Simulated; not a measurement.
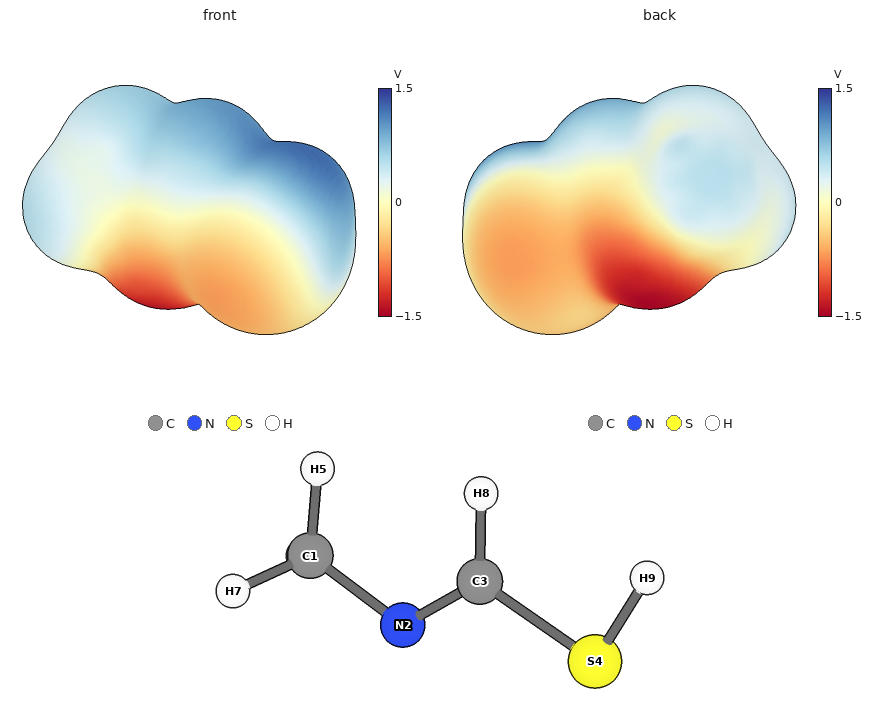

Figure 1: C2H5NS (SMILES CN=CS). The molecular electrostatic potential painted on the density surface at 0.001 e/bohr³, seen from the front and from behind; the colour scale runs from red (negative) to blue (positive). The bare structure is drawn below in the same view.

Geometry: PBE0-D4/def2-TZVP.

Computed with RKS PBE0-D4/def2-TZVPP.

```
atom    x (Å)    y (Å)    z (Å)
   C  -0.0592   1.4603   0.1961
   N   0.4154   0.1749   0.6328
   C   0.0963  -0.8323  -0.0437
   S   0.6411  -2.4299   0.4326
   H  -0.6722   1.4171  -0.7161
   H  -0.6489   1.9178   0.9952
   H   0.7953   2.1182   0.0152
   H  -0.5237  -0.7950  -0.9498
   H   0.0444  -3.0775  -0.5794
```

Q: Which sites attract a positive test charge, and which a negative one?

A: A positive charge is drawn to the negative regions and a negative charge to the positive ones. The most negative region (about −1.4 V) lies over N2, the most positive (about +1.2 V) over H9. N2 is a likely acceptor of a hydrogen bond.

Cost: the PBE0-D4/def2-TZVPP single point behind this (9 atoms in its input) took 2.8 s of wall time on 2 threads of Arm Neoverse V1. Command: `dft run in.yaml --threads 2 --pin off --events-out ev --progress --plain --max-ram 4352MiB`. The host was shared with other jobs. The program was a development build.
